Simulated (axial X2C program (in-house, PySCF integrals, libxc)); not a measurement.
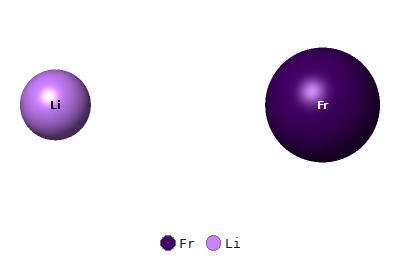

Figure 1. The molecule at the reference distance of 4.170 Å.

Relativistic diatomic calculation, with input and output: FrLi⁻

System: FrLi⁻, single determinant with Ω = 1/2.
Method: HF, two-component X2C with atomic mean-field Coulomb and Gaunt terms, Fr dyall-acv3z, Li dyall-av3z (cores contracted) (axial X2C program (in-house, PySCF integrals, libxc)).

**Input**
```
{"zs": [87, 3], "q": -1, "bas": ["dyall-acv3z", "dyall-av3z"], "levels": ["PBE0", "HF", "PBE"], "cc": true, "r0": 3.56, "thr": -2.0, "nmax": 90, "npts": 10, "nst": 2, "ntry": 6}
```

The line is the task of a batch: nuclear charges, charge, bases, the levels to run, a first guess of the distance and further settings. This report covers HF with spin-orbit coupling. The log is that of the reference distance 4.17 Å.

Hardware: 1 thread of Intel Xeon @ 2.50GHz (Skylake/Cascade Lake), 64 GiB of memory available, shared host.

The run was one of a batch that the task file lists, launched with:
```bash
python <driver script> task.json out
```

**Output**
```
two-component X2C + atomic mean field  HF
basis functions 241  fitting functions 1170  grid points 5093
iter        total energy     max residual
   1     -24281.419783015     6.83e-01
   2     -24281.450269716     6.48e-03
   3     -24281.451800486     2.21e-03
   4     -24281.452442322     1.77e-03
   5     -24281.452887758     1.60e-03
   6     -24281.453498015     1.21e-03
   7     -24281.453899002     6.48e-04
   8     -24281.454028051     3.11e-04
   9     -24281.454065043     1.25e-04
  10     -24281.454074832     9.67e-05
  11     -24281.454079672     8.58e-05
  12     -24281.454084070     8.11e-05
  13     -24281.454086836     6.91e-05
  14     -24281.454088868     5.98e-05
  15     -24281.454090424     4.56e-05
  16     -24281.454091800     3.34e-05
  17     -24281.454092851     1.54e-05
  18     -24281.454093115     6.32e-06
  19     -24281.454093149     2.76e-06
  20     -24281.454093154     1.50e-06
  21     -24281.454093155     7.80e-07
converged
one-electron -33127.45327815  Coulomb 9272.06546409  exact exchange -434.21417842  xc functional 0.00000000  nuclear repulsion 33.12116356  atomic mean-field constant -24.97326424
```

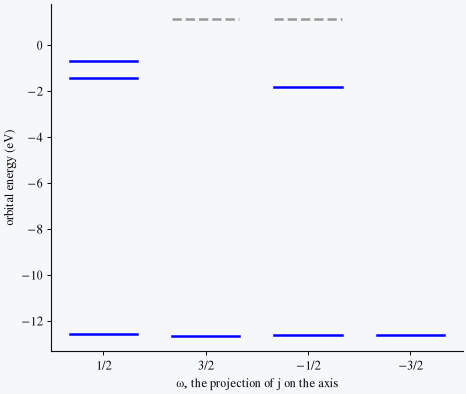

Figure 2. Orbital energies near the frontier at 4.17 Å, filled (solid) and empty (dashed). The highest filled spinor (1/2; 41 % Fr s, 36 % Fr p) lies at −0.68 eV, the lowest empty one (−1/2; 100 % Fr p) at 1.11 eV.

**What the run reported**

```
 quantity                                        value
  outcome  not converged in a step after the SCF shown
wall time                                        9.4 s
```

**What went wrong**

The SCF whose log is shown converged, but a later step did not. The run therefore gave no full result. Hartree–Fock lacks correlation, so it usually binds too weakly.
